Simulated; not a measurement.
# C2H6MoOS2: what the fields show

The calculation's input:

```
crystal:
  periodic: [false, false, false]
  atoms:
    - {symbol: C, position_ang: [-0.830572, -0.602333, 2.145896]}
    - {symbol: C, position_ang: [0.902542, -0.317577, -2.002509]}
    - {symbol: Mo, position_ang: [0.151244, 0.823269, -0.423557]}
    - {symbol: O, position_ang: [-0.064787, -0.260246, 1.029598]}
    - {symbol: S, position_ang: [1.568919, 2.355238, -0.125085]}
    - {symbol: S, position_ang: [-1.665701, 1.620276, -1.125195]}
    - {symbol: H, position_ang: [-0.653557, -1.662461, 2.385754]}
    - {symbol: H, position_ang: [-1.904180, -0.451103, 1.946007]}
    - {symbol: H, position_ang: [-0.530570, 0.010285, 3.011270]}
    - {symbol: H, position_ang: [1.054758, 0.296285, -2.902255]}
    - {symbol: H, position_ang: [0.181643, -1.121641, -2.222940]}
    - {symbol: H, position_ang: [1.867163, -0.745092, -1.683082]}
basis:
  gaussian:
    orbitals: def2-SVPD
hamiltonian:
  xc: {name: PBE0}
output:
  forces: true
  orbitals: {seedname: orbitals}
```

Launched as:

```sh
dft run input.yaml --threads 2 --pin off --max-ram 6090MiB --events-out events.jsonl --progress --plain --runs-dir runs
```

Geometry: PBE0-D4/def2-SVP; core potentials replace the inner electrons of Mo.

Computed with isolated molecule in a Gaussian basis; Kohn-Sham density functional theory, functional PBE0.

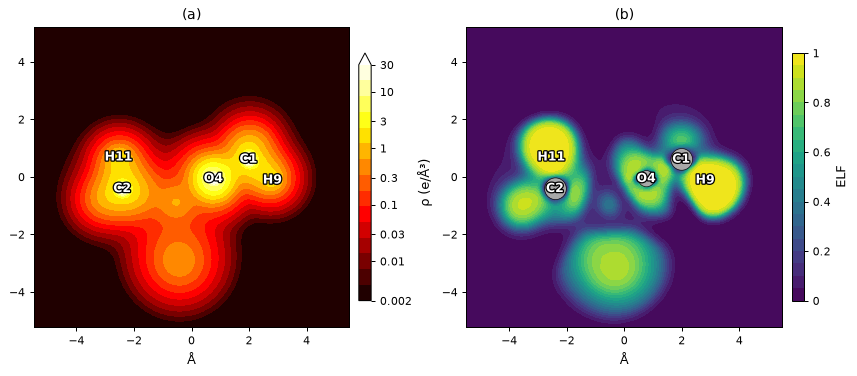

Figure 1. (a) electron density; (b) ELF on the plane of atoms O4, C1 and H9. Grey discs cover the atomic cores in the ELF map.

Question: What does the map show?

Answer: The section cuts through C, O and H sites.
C–O (1.40 Å): the density is about 2.1 e/Å³ at the midpoint, with its minimum of 1.7 e/Å³ about 0.5 Å from C; the ELF peaks at about 0.90 between the atoms: a shared but strongly polarised pair.
C–H (1.10 Å): ρ is about 2 e/Å³ halfway; the ELF climbs to about 1 towards the hydrogen, as it does in any bond to H: an ordinary covalent bond to hydrogen.

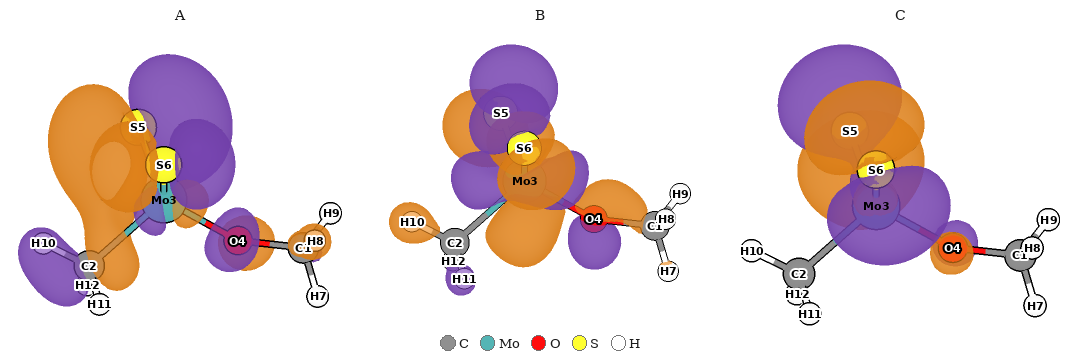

Figure 2. Three frontier orbitals at ±0.08 Å⁻³ᐟ² (orange and purple are the two phases), in no order.

Question: Which picture is the HOMO−1, the HOMO and the LUMO?

Answer: A is the HOMO−1 (−7.92 eV). Its weight (Hirshfeld) is mainly on S5 (about 55 %), Mo3 (about 15 %), S6 (about 15 %) and C2 (about 5 %). C is the HOMO (−7.09 eV). Its weight (Hirshfeld) is mainly on S5 (about 45 %), S6 (about 40 %) and Mo3 (about 10 %); largely a combination of lone pairs on S5 and S6. B is the LUMO (−2.92 eV). Its weight (Hirshfeld) is mainly on Mo3 (about 55 %), S5 (about 15 %), S6 (about 15 %) and O4 (about 10 %).

Question: What is the HOMO–LUMO gap?

Answer: 4.17 eV between the orbital energies.

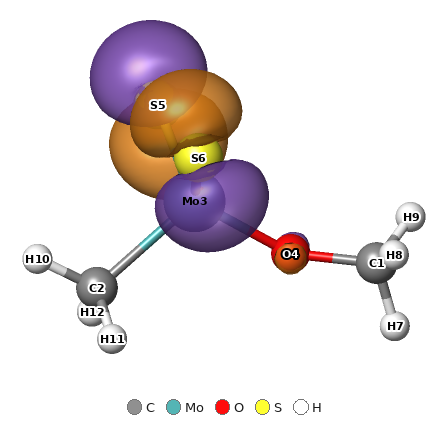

Figure 3. The HOMO at ±0.15 Å⁻³ᐟ² (orange and purple are the two phases), seen across its widest extent.

Question: Describe this orbital and give its energy.

Answer: By Hirshfeld shares it lies mainly on S5 (about 45 %), S6 (about 40 %) and Mo3 (about 10 %); largely a combination of lone pairs on S5 and S6. Its energy is −7.09 eV.

Time and hardware: the run behind this (12 atoms in its input) took 8.4 s (wall time) on 2 threads of Intel Xeon Platinum 8488C (Sapphire Rapids). The host was shared with other jobs. The program was a development build.
